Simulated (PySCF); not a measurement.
# Si3H8O: core binding energies at several levels of theory, part 3 of 4

PySCF 2.14.0. Atoms count from 0.

## Step 8: Core-electron binding energies: SCAN, X2C

Job settings and geometry (Å):

```
{"job": {"kind": "xps", "basis": "pcX-1"}, "charge": 0, "multiplicity": 1}
Si     2.470643     0.404932     0.105056
O      0.827537     0.191854     0.103269
Si    -0.451027    -0.871048     0.105487
Si    -2.407332     0.375309    -0.214068
H      2.950578     0.651380    -1.286829
H      3.155637    -0.807267     0.651053
H      2.801451     1.583733     0.955116
H     -0.288620    -1.885104    -0.985138
H     -0.502893    -1.609510     1.406958
H     -3.594871    -0.535838    -0.229055
H     -2.346688     1.108638    -1.515831
H     -2.574866     1.364671     0.894613
```

With the program's defaults for keys left out, this is: delta-SCF UKS SCAN, pcX-1 on the ionised atom, pcseg-1 elsewhere, spin-free X2C.

What it wrote:

```text
ground state, core basis on atom 0 (Si), 130 functions
  cycle   1  E = -950.18005731  |g| = 7.14e-01
  cycle   2  E = -949.78615358  |g| = 1.57e+00
  cycle   3  E = -950.27537005  |g| = 8.65e-02
  cycle   4  E = -950.27721288  |g| = 3.29e-02
  cycle   5  E = -950.27756597  |g| = 3.41e-03
  cycle   6  E = -950.27757266  |g| = 1.10e-03
  cycle   7  E = -950.27757192  |g| = 3.67e-04
  E(ground) = -950.33366451 Eh
hole in Si 1s of atom 0
  cycle   1  E = -881.32338305  |g| = 4.35e+00
  cycle   2  E = -880.48173148  |g| = 2.30e+00
  cycle   3  E = -881.15522524  |g| = 1.41e+00
  cycle   4  E = -882.26907641  |g| = 4.92e-01
  cycle   5  E = -882.29253541  |g| = 4.41e-01
  cycle   6  E = -882.36835598  |g| = 4.72e-02
  cycle   7  E = -882.36967958  |g| = 1.53e-02
  cycle   8  E = -882.36985826  |g| = 2.91e-03
  cycle   9  E = -882.36986474  |g| = 5.81e-04
  cycle  10  E = -882.36986390  |g| = 1.32e-04
  E(ion) = -882.43447282 Eh   <S^2> = 0.7523   hole on atom = 1.000   binding energy = 1847.631 eV
hole in Si 2p of atom 0
  cycle   1  E = -945.98115275  |g| = 1.22e+00
  cycle   2  E = -945.05174180  |g| = 1.38e+00
  cycle   3  E = -946.14531419  |g| = 4.54e-01
  cycle   4  E = -946.28810702  |g| = 1.05e-01
  cycle   5  E = -946.28684585  |g| = 1.40e-01
  cycle   6  E = -946.29418573  |g| = 2.31e-02
  cycle   7  E = -946.29452602  |g| = 3.95e-03
  cycle   8  E = -946.29453684  |g| = 1.00e-03
  cycle   9  E = -946.29453773  |g| = 2.00e-04
  E(ion) = -946.36213507 Eh   <S^2> = 0.7513   hole on atom = 1.002   binding energy = 108.071 eV
  2p3/2 = 107.811 eV   2p1/2 = 108.435 eV
ground state, core basis on atom 1 (O), 118 functions
  cycle   1  E = -950.18172389  |g| = 4.13e-02
  cycle   2  E = -950.18154049  |g| = 5.04e-02
  cycle   3  E = -950.18203951  |g| = 1.75e-02
  cycle   4  E = -950.18209497  |g| = 3.18e-03
  cycle   5  E = -950.18209951  |g| = 4.47e-04
  E(ground) = -950.27699310 Eh
hole in O 1s of atom 1
  cycle   1  E = -929.58499949  |g| = 2.23e+00
  cycle   2  E = -929.08337647  |g| = 2.19e+00
  cycle   3  E = -930.35409265  |g| = 4.05e-01
  cycle   4  E = -930.40596610  |g| = 9.34e-02
  cycle   5  E = -930.41108545  |g| = 2.22e-02
  cycle   6  E = -930.41150461  |g| = 5.17e-03
  cycle   7  E = -930.41152117  |g| = 1.38e-03
  cycle   8  E = -930.41152111  |g| = 5.21e-04
  cycle   9  E = -930.41152173  |g| = 9.12e-05
  E(ion) = -930.50648010 Eh   <S^2> = 0.7615   hole on atom = 1.000   binding energy = 537.983 eV
ground state, core basis on atom 2 (Si), 130 functions
  cycle   1  E = -950.27680912  |g| = 1.86e-01
  cycle   2  E = -950.27638021  |g| = 7.02e-02
  cycle   3  E = -950.27561974  |g| = 8.94e-02
  cycle   4  E = -950.27712583  |g| = 9.98e-03
  cycle   5  E = -950.27714279  |g| = 8.27e-04
  cycle   6  E = -950.27714156  |g| = 1.28e-04
  E(ground) = -950.33280025 Eh
hole in Si 1s of atom 2
  cycle   1  E = -881.32419811  |g| = 4.35e+00
  cycle   2  E = -881.19317842  |g| = 2.19e+00
  cycle   3  E = -881.92556235  |g| = 8.08e-01
  cycle   4  E = -882.35541975  |g| = 2.17e-01
  cycle   5  E = -882.38173889  |g| = 8.61e-02
  cycle   6  E = -882.38363727  |g| = 5.32e-02
  cycle   7  E = -882.38476458  |g| = 5.82e-03
  cycle   8  E = -882.38478750  |g| = 1.79e-03
  cycle   9  E = -882.38479012  |g| = 4.05e-04
  E(ion) = -882.44861109 Eh   <S^2> = 0.7522   hole on atom = 1.000   binding energy = 1847.223 eV
hole in Si 2p of atom 2
  cycle   1  E = -945.98168763  |g| = 1.23e+00
  cycle   2  E = -945.79304831  |g| = 1.11e+00
  cycle   3  E = -946.26377748  |g| = 2.54e-01
  cycle   4  E = -946.30208149  |g| = 1.18e-01
  cycle   5  E = -946.30540110  |g| = 7.28e-02
  cycle   6  E = -946.30785354  |g| = 3.45e-03
  cycle   7  E = -946.30785791  |g| = 1.63e-03
  cycle   8  E = -946.30786149  |g| = 2.77e-04
  E(ion) = -946.37466234 Eh   <S^2> = 0.7511   hole on atom = 1.002   binding energy = 107.706 eV
  2p3/2 = 107.446 eV   2p1/2 = 108.070 eV
ground state, core basis on atom 3 (Si), 130 functions
  cycle   1  E = -950.27374308  |g| = 1.81e-01
  cycle   2  E = -950.27385673  |g| = 3.42e-02
  cycle   3  E = -950.27395470  |g| = 2.38e-02
  cycle   4  E = -950.27414876  |g| = 5.45e-03
  cycle   5  E = -950.27415539  |g| = 2.56e-03
  cycle   6  E = -950.27415631  |g| = 7.37e-05
  E(ground) = -950.32993966 Eh
hole in Si 1s of atom 3
  cycle   1  E = -881.35305345  |g| = 4.35e+00
  cycle   2  E = -881.63311233  |g| = 2.02e+00
  cycle   3  E = -882.20316291  |g| = 5.86e-01
  cycle   4  E = -882.38240628  |g| = 2.58e-01
  cycle   5  E = -882.40933463  |g| = 1.41e-01
  cycle   6  E = -882.41710452  |g| = 1.96e-02
  cycle   7  E = -882.41729295  |g| = 3.76e-03
  cycle   8  E = -882.41730173  |g| = 1.80e-03
  cycle   9  E = -882.41730171  |g| = 2.13e-04
  E(ion) = -882.48129481 Eh   <S^2> = 0.7523   hole on atom = 1.000   binding energy = 1846.256 eV
hole in Si 2p of atom 3
  cycle   1  E = -946.00800720  |g| = 1.22e+00
  cycle   2  E = -945.97784991  |g| = 9.86e-01
  cycle   3  E = -946.31574525  |g| = 1.66e-01
  cycle   4  E = -946.32953676  |g| = 1.08e-01
  cycle   5  E = -946.33344132  |g| = 4.70e-02
  cycle   6  E = -946.33448157  |g| = 3.32e-03
  cycle   7  E = -946.33448672  |g| = 1.59e-03
  cycle   8  E = -946.33448861  |g| = 2.86e-04
  E(ion) = -946.40234991 Eh   <S^2> = 0.7522   hole on atom = 1.002   binding energy = 106.875 eV
  2p3/2 = 106.664 eV   2p1/2 = 107.284 eV
```

Run time: 29 s. Hardware: 1 thread of Arm Neoverse V1, shared host; peak memory 0.56 GiB.

Binding energies by hole, beside the orbital energy of the ground state; the difference holds orbital relaxation and, for a density functional, its self-interaction error:

| hole | stands for | environment | ΔSCF (eV; 2p as the shell's mean) | −ε (eV) | ⟨S²⟩ |
| --- | --- | --- | --- | --- | --- |
| Si1s on Si0 | Si0 | silicon bonded to O, 3 H | 1847.63 | 1794.1 | 0.752 |
| Si2p on Si0 | Si0 | silicon bonded to O, 3 H | 108.02 | 96.9 | 0.751 |
| O1s on O1 | O1 | oxygen bonded to 2 Si | 537.98 | 516.4 | 0.761 |
| Si1s on Si2 | Si2 | silicon bonded to O, Si, 2 H | 1847.22 | 1794.1 | 0.752 |
| Si2p on Si2 | Si2 | silicon bonded to O, Si, 2 H | 107.65 | 96.9 | 0.751 |
| Si1s on Si3 | Si3 | silicon bonded to Si, 3 H | 1846.26 | 1793.3 | 0.752 |
| Si2p on Si3 | Si3 | silicon bonded to Si, 3 H | 106.87 | 96.2 | 0.752 |

With the spin-orbit splitting: Si0 2p3/2 107.81, 2p1/2 108.43 eV; Si2 2p3/2 107.45, 2p1/2 108.07 eV; Si3 2p3/2 106.66, 2p1/2 107.28 eV. The table gives each 2p level as the mean over the whole 2p shell (two parts 2p3/2, one part 2p1/2), which differs a little from the single hole in the log.

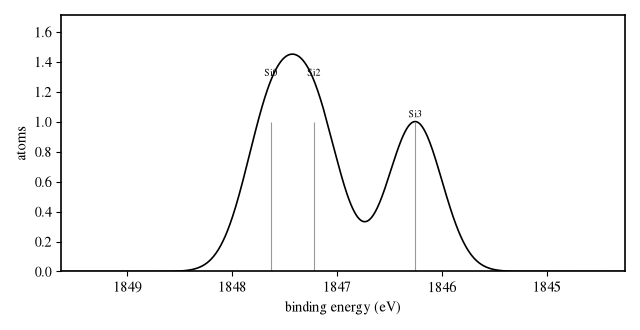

The Si1s photoelectron lines, weighted by the number of atoms. Lines are broadened to a width of 0.60 eV (Gaussian).

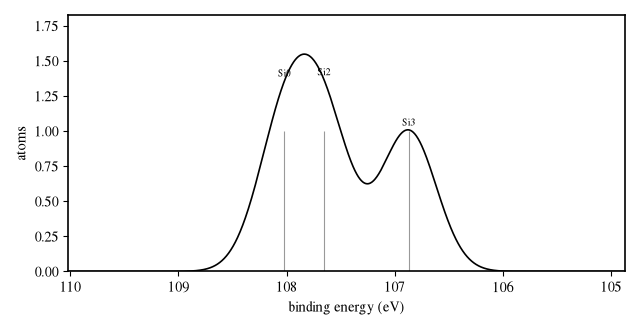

The Si2p photoelectron lines, weighted by the number of atoms. Lines are broadened to a width of 0.60 eV (Gaussian).

## Step 9: Core holes by ΔSCF: SCAN, X2C

The job, as its differences from that of step 8:

```diff
@@ -1,2 +1,2 @@
-{"job": {"kind": "xps", "basis": "pcX-1"}, "charge": 0, "multiplicity": 1}
+{"job": {"kind": "xps", "basis": "def2-TZVP"}, "charge": 0, "multiplicity": 1}
 Si     2.470643     0.404932     0.105056
```

Method: delta-SCF UKS SCAN, def2-TZVP on the ionised atom, pcseg-1 elsewhere, spin-free X2C.

What it wrote:

```text
ground state, core basis on atom 0 (Si), 127 functions
  cycle   1  E = -950.12928239  |g| = 7.18e-01
  cycle   2  E = -949.72208541  |g| = 1.59e+00
  cycle   3  E = -950.22522254  |g| = 9.03e-02
  cycle   4  E = -950.22722332  |g| = 3.23e-02
  cycle   5  E = -950.22758806  |g| = 3.85e-03
  cycle   6  E = -950.22759041  |g| = 1.46e-03
  cycle   7  E = -950.22759230  |g| = 3.45e-04
  E(ground) = -950.28447227 Eh
hole in Si 1s of atom 0
  cycle   1  E = -881.25555048  |g| = 2.95e+00
  cycle   2  E = -880.25039871  |g| = 1.96e+00
  cycle   3  E = -881.37588703  |g| = 1.08e+00
  cycle   4  E = -882.13039079  |g| = 3.28e-01
  cycle   5  E = -882.13087133  |g| = 3.63e-01
  cycle   6  E = -882.18164204  |g| = 3.90e-02
  cycle   7  E = -882.18263753  |g| = 1.04e-02
  cycle   8  E = -882.18271545  |g| = 2.24e-03
  cycle   9  E = -882.18272027  |g| = 4.43e-04
  E(ion) = -882.24782483 Eh   <S^2> = 0.7521   hole on atom = 1.000   binding energy = 1851.371 eV
hole in Si 2p of atom 0
  cycle   1  E = -945.93231950  |g| = 1.18e+00
  cycle   2  E = -944.80444897  |g| = 1.37e+00
  cycle   3  E = -946.06571988  |g| = 4.81e-01
  cycle   4  E = -946.23526829  |g| = 8.90e-02
  cycle   5  E = -946.23811758  |g| = 9.92e-02
  cycle   6  E = -946.24172410  |g| = 3.22e-02
  cycle   7  E = -946.24224368  |g| = 4.85e-03
  cycle   8  E = -946.24225860  |g| = 9.99e-04
  cycle   9  E = -946.24226017  |g| = 2.40e-04
  E(ion) = -946.31172180 Eh   <S^2> = 0.7512   hole on atom = 1.003   binding energy = 108.104 eV
  2p3/2 = 107.853 eV   2p1/2 = 108.466 eV
ground state, core basis on atom 1 (O), 125 functions
  cycle   1  E = -950.22801786  |g| = 7.71e-02
  cycle   2  E = -950.22456051  |g| = 1.57e-01
  cycle   3  E = -950.22911248  |g| = 7.31e-03
  cycle   4  E = -950.22912572  |g| = 1.39e-03
  cycle   5  E = -950.22912578  |g| = 2.94e-04
  E(ground) = -950.32428022 Eh
hole in O 1s of atom 1
  cycle   1  E = -929.62553318  |g| = 2.14e+00
  cycle   2  E = -929.16667724  |g| = 1.96e+00
  cycle   3  E = -930.35049851  |g| = 4.71e-01
  cycle   4  E = -930.43044607  |g| = 9.74e-02
  cycle   5  E = -930.43599464  |g| = 2.33e-02
  cycle   6  E = -930.43642114  |g| = 3.62e-03
  cycle   7  E = -930.43643095  |g| = 1.51e-03
  cycle   8  E = -930.43643210  |g| = 4.57e-04
  E(ion) = -930.53199067 Eh   <S^2> = 0.7612   hole on atom = 1.000   binding energy = 538.576 eV
ground state, core basis on atom 2 (Si), 127 functions
  cycle   1  E = -950.22463448  |g| = 1.29e-01
  cycle   2  E = -950.21724013  |g| = 2.34e-01
  cycle   3  E = -950.22736668  |g| = 1.86e-02
  cycle   4  E = -950.22743167  |g| = 2.65e-03
  cycle   5  E = -950.22743400  |g| = 6.85e-04
  cycle   6  E = -950.22743619  |g| = 1.29e-04
  E(ground) = -950.28387372 Eh
hole in Si 1s of atom 2
  cycle   1  E = -881.25601172  |g| = 2.95e+00
  cycle   2  E = -880.82141391  |g| = 1.92e+00
  cycle   3  E = -881.75127343  |g| = 7.51e-01
  cycle   4  E = -882.18568948  |g| = 1.36e-01
  cycle   5  E = -882.19606810  |g| = 5.76e-02
  cycle   6  E = -882.19718528  |g| = 3.39e-02
  cycle   7  E = -882.19764035  |g| = 5.42e-03
  cycle   8  E = -882.19765856  |g| = 1.42e-03
  cycle   9  E = -882.19766166  |g| = 3.37e-04
  E(ion) = -882.26188211 Eh   <S^2> = 0.7520   hole on atom = 1.000   binding energy = 1850.973 eV
hole in Si 2p of atom 2
  cycle   1  E = -945.93236800  |g| = 1.18e+00
  cycle   2  E = -945.65334500  |g| = 1.11e+00
  cycle   3  E = -946.19244417  |g| = 2.99e-01
  cycle   4  E = -946.24862015  |g| = 1.30e-01
  cycle   5  E = -946.25246188  |g| = 7.91e-02
  cycle   6  E = -946.25540396  |g| = 4.73e-03
  cycle   7  E = -946.25541726  |g| = 1.72e-03
  cycle   8  E = -946.25541663  |g| = 4.40e-04
  E(ion) = -946.32417839 Eh   <S^2> = 0.7510   hole on atom = 1.003   binding energy = 107.749 eV
  2p3/2 = 107.496 eV   2p1/2 = 108.110 eV
ground state, core basis on atom 3 (Si), 127 functions
  cycle   1  E = -950.21898968  |g| = 4.14e-02
  cycle   2  E = -950.21904565  |g| = 2.43e-02
  cycle   3  E = -950.21912673  |g| = 1.06e-02
  cycle   4  E = -950.21915486  |g| = 2.23e-03
  cycle   5  E = -950.21915666  |g| = 3.54e-04
  E(ground) = -950.27579781 Eh
hole in Si 1s of atom 3
  cycle   1  E = -881.27754421  |g| = 2.95e+00
  cycle   2  E = -880.18589007  |g| = 2.12e+00
  cycle   3  E = -881.36934711  |g| = 9.99e-01
  cycle   4  E = -882.18341744  |g| = 2.89e-01
  cycle   5  E = -882.18408363  |g| = 2.99e-01
  cycle   6  E = -882.22114330  |g| = 2.52e-02
  cycle   7  E = -882.22158905  |g| = 6.04e-03
  cycle   8  E = -882.22161357  |g| = 2.30e-03
  cycle   9  E = -882.22161654  |g| = 5.35e-04
  cycle  10  E = -882.22161660  |g| = 2.64e-04
  E(ion) = -882.28605711 Eh   <S^2> = 0.7522   hole on atom = 1.000   binding energy = 1850.095 eV
hole in Si 2p of atom 3
  cycle   1  E = -945.95018308  |g| = 1.18e+00
  cycle   2  E = -945.86191060  |g| = 9.45e-01
  cycle   3  E = -946.23948933  |g| = 2.22e-01
  cycle   4  E = -946.26746476  |g| = 1.27e-01
  cycle   5  E = -946.27250589  |g| = 5.19e-02
  cycle   6  E = -946.27382737  |g| = 4.20e-03
  cycle   7  E = -946.27383787  |g| = 1.74e-03
  cycle   8  E = -946.27384071  |g| = 4.47e-04
  E(ion) = -946.34349745 Eh   <S^2> = 0.7523   hole on atom = 1.003   binding energy = 107.003 eV
  2p3/2 = 106.807 eV   2p1/2 = 107.417 eV
```

Wall time 31 s (1 thread of Arm Neoverse V1, shared host); peak memory 0.56 GiB.

The holes in one table. −ε is the ground-state orbital energy:

| hole | stands for | environment | ΔSCF (eV; 2p as the shell's mean) | −ε (eV) | ⟨S²⟩ |
| --- | --- | --- | --- | --- | --- |
| Si1s on Si0 | Si0 | silicon bonded to O, 3 H | 1851.37 | 1795.0 | 0.752 |
| Si2p on Si0 | Si0 | silicon bonded to O, 3 H | 108.06 | 96.9 | 0.751 |
| O1s on O1 | O1 | oxygen bonded to 2 Si | 538.58 | 516.6 | 0.761 |
| Si1s on Si2 | Si2 | silicon bonded to O, Si, 2 H | 1850.97 | 1795.0 | 0.752 |
| Si2p on Si2 | Si2 | silicon bonded to O, Si, 2 H | 107.70 | 96.9 | 0.751 |
| Si1s on Si3 | Si3 | silicon bonded to Si, 3 H | 1850.10 | 1794.2 | 0.752 |
| Si2p on Si3 | Si3 | silicon bonded to Si, 3 H | 107.01 | 96.2 | 0.752 |

With the spin-orbit splitting: Si0 2p3/2 107.85, 2p1/2 108.47 eV; Si2 2p3/2 107.50, 2p1/2 108.11 eV; Si3 2p3/2 106.81, 2p1/2 107.42 eV. The table gives each 2p level as the mean over the whole 2p shell (two parts 2p3/2, one part 2p1/2), which differs a little from the single hole in the log.

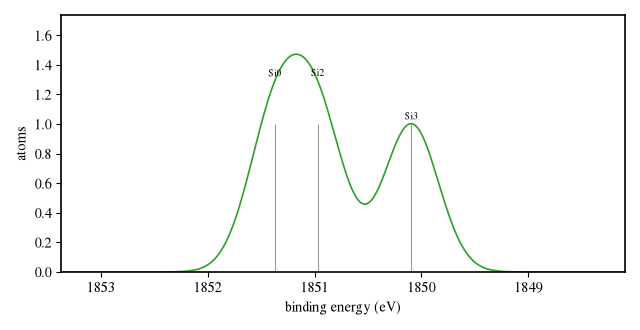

The Si1s photoelectron lines, weighted by the number of atoms. Lines are broadened to a width of 0.60 eV (Gaussian).

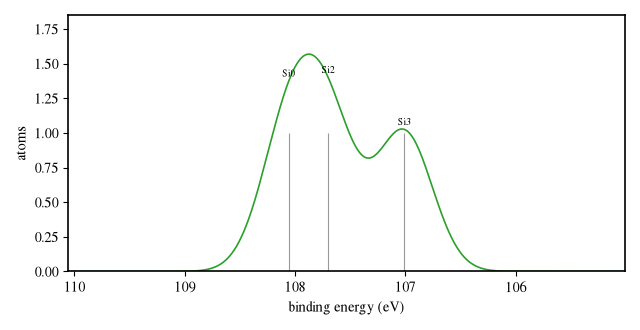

The Si2p photoelectron lines, weighted by the number of atoms. Lines are broadened to a width of 0.60 eV (Gaussian).

(Continued in part 4 of 4.)
